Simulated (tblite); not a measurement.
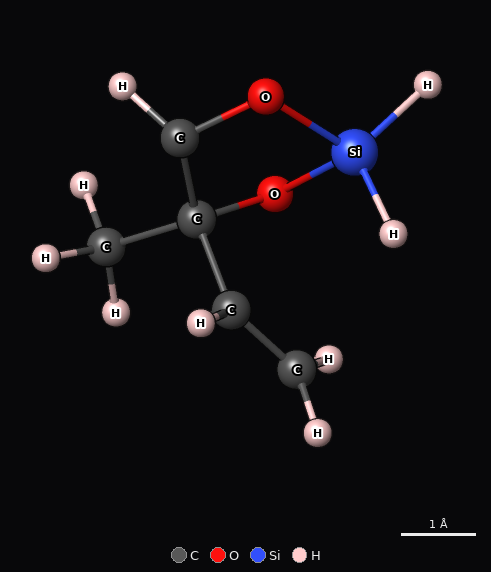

C5H9O2Si (multiplicity 2), before the relaxation. A ball-and-stick model, seen from a free direction.

Computed with GFN2-xTB geometry optimisation, gas phase (tblite).

```xyz
17

C    -0.8891    1.5682   -0.9301
C    -0.3133    0.3901   -1.0581
C    -0.1154   -0.5193    0.1275
C    -1.3028   -1.4339    0.1921
C     1.1649   -1.2451    0.0223
O     2.2257   -0.4498    0.3303
Si    1.5043    1.0206    0.9065
O    -0.0570    0.3465    1.2388
H    -0.9835    2.1590   -1.8395
H    -1.2836    1.9601    0.0126
H     0.0540    0.0382   -2.0110
H    -1.2151   -2.1518   -0.6612
H    -1.2949   -2.0243    1.1565
H    -2.2635   -0.8984    0.1614
H     1.1731   -2.2333    0.4839
H     1.4388    1.9260   -0.2247
H     2.1506    1.5592    2.0827
```

**Predict the outcome.**

The atom that moves furthest after the best rigid fit is H15 (1.75 Å). By element the largest moves are H 1.75 Å, C 0.62 Å, Si 0.53 Å, O 0.31 Å. Some distances before and after: C2–Si7 2.750 → 3.498 Å, Si7–O8 1.733 → 1.630 Å, O6–Si7 1.736 → 1.660 Å, C4–H13 1.131 → 1.087 Å. Among the angles between lasting bonds that change: C3–O8–Si7 97.2° → 113.2°, C3–C5–H15 115.0° → 123.4°, C2–C3–O8 104.8° → 111.8°. Among other motions, torsion angles change about C2–C3 by about 35°. The energy falls by 112.2 kJ/mol in 139 geometry steps. The run took 0.82 s on 1 thread of Arm Neoverse V2 (shared host).

History of the run:

| step | E − E(0), kJ/mol |
| --- | --- |
| 0 | 0.00 |
| 1 | -24.00 |
| 2 | -34.56 |
| 3 | -38.58 |
| 4 | -44.02 |
| 5 | -47.85 |
| 6 | -52.04 |
| 7 | -55.79 |
| 8 | -58.95 |
| 9 | -62.15 |
| 10 | -65.89 |
| 17 | -89.78 |
| 24 | -101.63 |
| 30 | -104.29 |
| 37 | -105.82 |
| 44 | -106.26 |
| 51 | -106.58 |
| 58 | -106.92 |
| 64 | -107.13 |
| 71 | -107.72 |
| 78 | -108.45 |
| 85 | -109.03 |
| 91 | -109.22 |
| 98 | -109.33 |
| 105 | -109.48 |
| 112 | -109.83 |
| 119 | -111.85 |
| 125 | -112.05 |
| 132 | -112.18 |
| 139 | -112.20 |

The structure at the end:

```xyz
17

C    -0.7221    1.4903   -1.5229
C    -0.6782    0.1973   -1.2526
C    -0.2376   -0.3936    0.0645
C    -1.2206   -1.4642    0.5488
C     1.1446   -0.9320   -0.1760
O     2.1091   -0.2075    0.4231
Si    1.4478    0.9397    1.4247
O    -0.1038    0.5963    1.0640
H    -0.9942    1.8546   -2.4989
H    -0.5013    2.2281   -0.7709
H    -0.9071   -0.5443   -2.0050
H    -1.2991   -2.2573   -0.1891
H    -0.8654   -1.8809    1.4876
H    -2.1981   -1.0151    0.7059
H     1.4262   -1.4621   -1.0676
H     1.8695    2.2440    0.9407
H     1.7235    0.6188    2.8138
```

The end point in the same view:

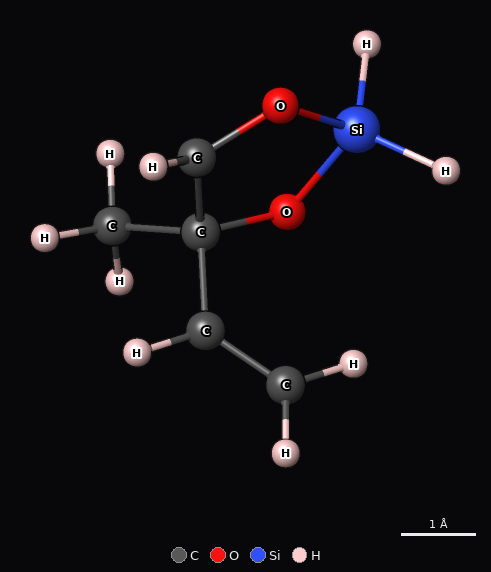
